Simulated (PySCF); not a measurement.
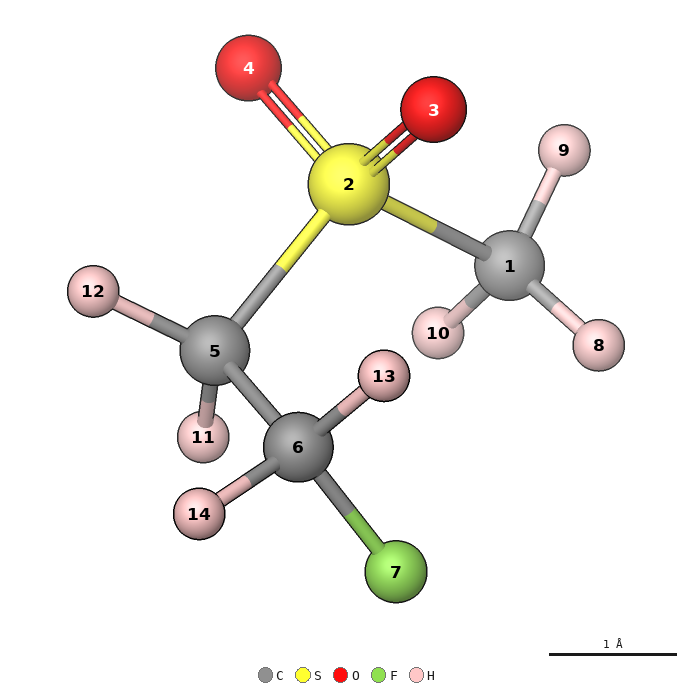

Orthographic view. Distant atoms are faded towards the background colour. Geometry: a frame of a GFN2-xTB molecular-dynamics simulation, not a minimum.

List the bonded neighbours of every atom.

C1: S2, H8, H9, H10
S2: C1, O3, O4, C5
O3: S2
O4: S2
C5: S2, C6, H11, H12
C6: C5, F7, H13, H14
F7: C6
(terminal hydrogens appear only as neighbours)

Timing: the PBE0/pcSseg-1 NMR shielding run behind this (14 atoms in its input) took 49 s of wall time on one thread (processor not recorded).
